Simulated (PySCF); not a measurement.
**CH7GeN2 (charge −1): NMR shielding calculation**

CH7GeN2, charge −1, computed with GIAO PBE0/pcSseg-1 NMR shielding, non-relativistic, gas phase (PySCF 2.14.0).

The geometry comes from this level: PBE0-D3(BJ)/def2-SVP. Figures and captions count atoms from 1; the log counts them from 0 in places.

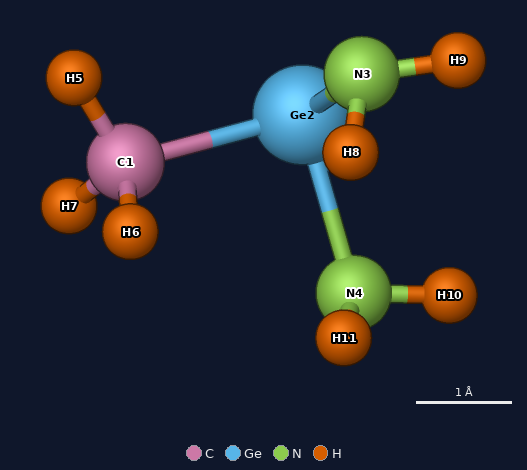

Fig. 1: The structure (ball-and-stick view, seen at a tilt; atoms are numbered from 1 in the order of the input). Sticks mark near contacts.

Summary

- outcome: converged
- total energy: −2228.180960 hartree
- HOMO: 0.06 eV
- LUMO: 5.66 eV
- isotropic shielding, C: 167.7 ppm
- isotropic shielding, Ge: 1342.0 ppm
- isotropic shielding, N: 199.2 ppm
- isotropic shielding, H: 31.7 to 33.5 ppm
- hardware: 1 CPU thread, shared host
- wall time: 8 s
- peak memory: 0.66 GiB

Spin–orbit coupling is left out, which matters for the heavy atoms. The highest filled orbital lies above zero: either the extra electron isn't bound at this level, or the self-interaction error of the functional lifts the level.

The input
```
{"job": {"kind": "nmr", "xc": "PBE0", "basis": "pcSseg-1", "pop": false}, "charge": -1, "multiplicity": 1}
C     -1.198898    -1.027852    -0.185956
Ge     0.099059     0.241666    -1.110736
N     -0.339609     1.722296     0.097332
N      1.657088    -0.558388    -0.229789
H     -2.244375    -0.719022    -0.360094
H     -1.031044    -1.043783     0.909828
H     -1.074629    -2.059557    -0.558622
H     -0.155699     1.432755     1.064869
H      0.326910     2.479626    -0.072484
H      2.469791     0.032393    -0.422055
H      1.534984    -0.501149     0.787842
```

The first line tells a small driver script what to run in PySCF; the rest is the geometry in Å.

Command:
```bash
OMP_NUM_THREADS=1 python <driver script> task.json out
```

The program's output
```
coarse grid: 40144 points
cycle   1  E = -2228.0241430162  dE = -7.448e-01  |g| = 1.038e+00  |ddm| = 2.885e+00
cycle   2  E = -2227.8939606038  dE =  1.302e-01  |g| = 1.236e+00  |ddm| = 1.915e+00
cycle   3  E = -2228.1757858318  dE = -2.818e-01  |g| = 1.518e-01  |ddm| = 1.151e+00
cycle   4  E = -2228.1806141666  dE = -4.828e-03  |g| = 4.087e-02  |ddm| = 1.430e-01
cycle   5  E = -2228.1808835290  dE = -2.694e-04  |g| = 1.242e-02  |ddm| = 4.049e-02
cycle   6  E = -2228.1809252843  dE = -4.176e-05  |g| = 1.733e-03  |ddm| = 1.451e-02
cycle   7  E = -2228.1809258300  dE = -5.456e-07  |g| = 4.670e-04  |ddm| = 2.162e-03
final grid: 83840 points
cycle   8  E = -2228.1809598237  dE = -7.437e-08  |g| = 5.544e-04  |ddm| = 2.549e-03
cycle   9  E = -2228.1809598069  dE =  1.674e-08  |g| = 6.891e-04  |ddm| = 1.142e-03
cycle  10  E = -2228.1809598719  dE = -6.497e-08  |g| = 3.305e-05  |ddm| = 5.499e-04
cycle  11  E = -2228.1809598722  dE = -2.692e-10  |g| = 1.411e-05  |ddm| = 5.300e-05
```

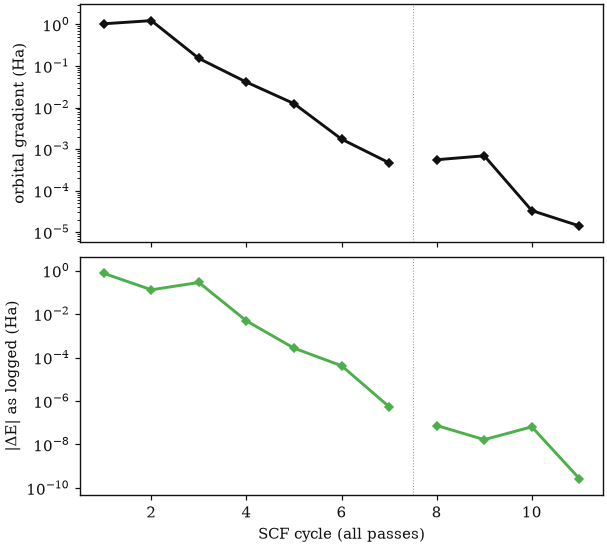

Fig. 2: Convergence of the self-consistent field: orbital gradient and size of the energy change against the SCF cycle. The dotted line marks the change from a coarse to the final integration grid. The first 7 cycles use a coarse grid, the final grid takes over at cycle 8, and the field converges after 11 cycles in all.

```
converged SCF energy = -2228.1809598722

GIAO shielding tensors (ppm)
atom      isotropic    diamagn.    paramagn.     s11        s22        s33       span
  0 C      167.708     249.768     -82.060    156.033    158.812    188.279     32.246
  1 Ge    1341.980    2755.118   -1413.138   1220.391   1337.390   1468.160    247.769
  2 N      199.192     317.861    -118.669    154.115    196.601    246.860     92.746
  3 N      199.241     317.890    -118.649    154.245    196.571    246.908     92.663
  4 H       31.729      31.157       0.572     28.054     28.815     38.317     10.263
  5 H       32.259      32.448      -0.189     29.717     30.630     36.431      6.714
  6 H       31.727      31.152       0.575     28.056     28.805     38.319     10.263
  7 H       33.485      33.755      -0.270     28.317     31.775     40.362     12.045
  8 H       32.405      33.479      -1.074     26.410     29.076     41.730     15.320
  9 H       32.408      33.483      -1.075     26.407     29.076     41.742     15.335
 10 H       33.484      33.759      -0.275     28.317     31.771     40.364     12.047
```

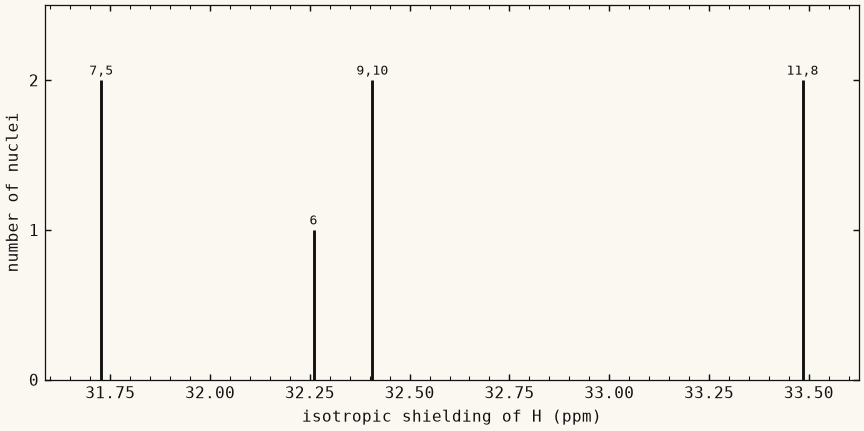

Fig. 3: Isotropic shieldings of the hydrogen nuclei in this fixed geometry, labelled by atom number; shielding grows to the right, so chemical shift grows to the left. The least shielded is H7 (31.7 ppm), the most shielded H8 (33.5 ppm).

Hardware used: one thread of Arm Neoverse V1. The machine was shared with other jobs.
